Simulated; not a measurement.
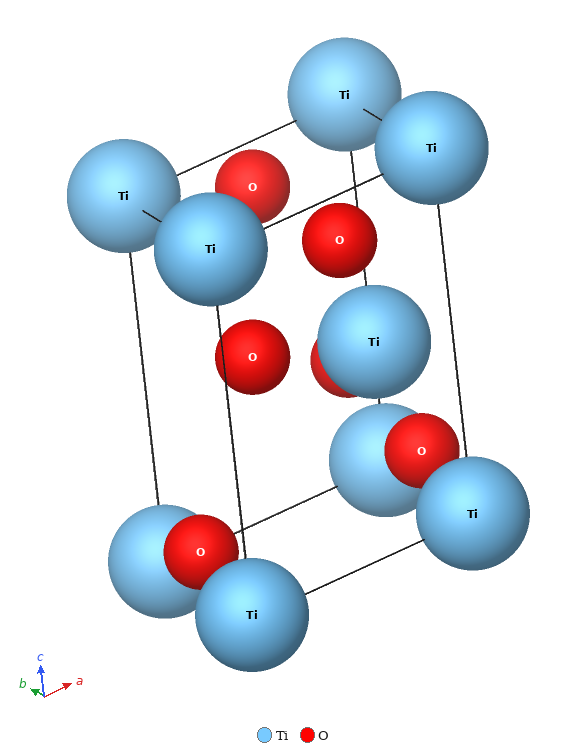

An orthographic spheres-only view of the structure, slightly off an axis. The lines enclose the cell (the run's own, in a reduced setting); boundary atoms appear with their images.

```
CELL_PARAMETERS angstrom
0.04442 3.66268 0.04731
3.76035 0.04442 0.05580
1.83220 1.79404 -4.73416
ATOMIC_POSITIONS crystal
Ti 0.99983 0.00221 0.00900
Ti 0.73876 0.23285 0.51748
O 0.18994 0.18102 0.63527
O 0.96744 0.45013 0.12439
O 0.57727 0.05512 0.86551
O 0.82232 0.82032 0.35837
```

Computational set-up: unnamed code, DFT, PAW plane waves, r2SCAN, 500 eV cutoff, k-points about 0.36 Å⁻¹ apart, Fermi-Dirac smearing of 0.11 eV, collinear spins. The pressure of the cell is 39 GPa.

### What charge does Bader's analysis assign to each element?

Ti +2.35 e; O -1.21 to -1.14 e.

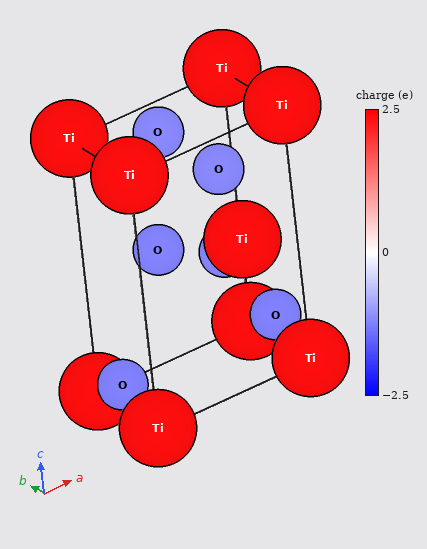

The atoms coloured by those charges.

Shown is a known structure type with the cell strained and the atoms shaken on purpose, as it stood before any relaxation. It was run through an electronic-structure code as a DFT input.

At this level of theory the cell isn't at rest (compressed, at 39 GPa and forces up to 9.7 eV/Å), so its distances can differ from those at equilibrium, the more so the softer the solid.

Time and hardware: the run behind this (6 atoms in its input) needed 6.7 min (wall time) on one thread (processor not recorded). The program was a development build.
